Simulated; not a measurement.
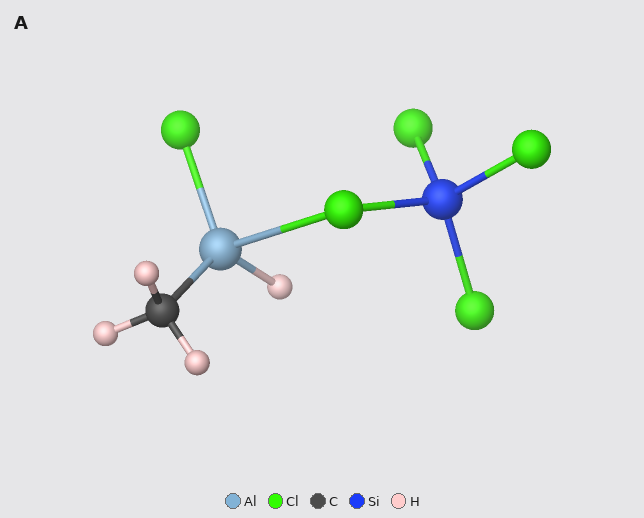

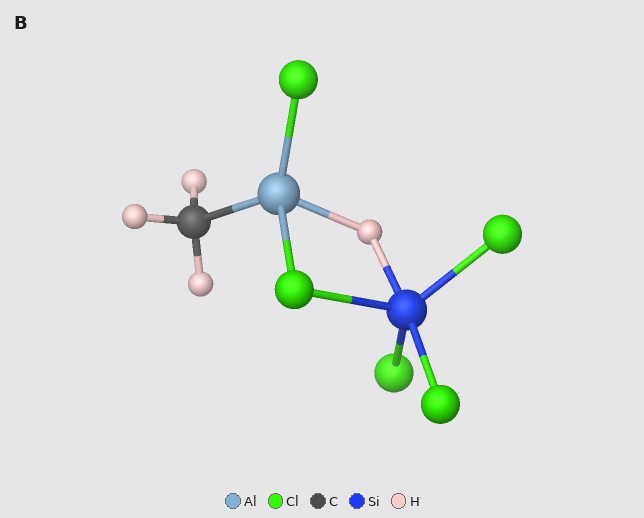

2 stationary structures of one formula. Geometries: PBE0-D4/def2-TZVP. Electronic energies: CCSD(T)/CBS (MP2 limit from def2-TZVPP and def2-QZVPP plus CCSD(T) − MP2), without zero-point energy. Each is one conformer, not always the lowest.

### Rank them by energy, lowest first.

A is lowest (a minimum); B lies 5.7 kcal/mol above it (a minimum).
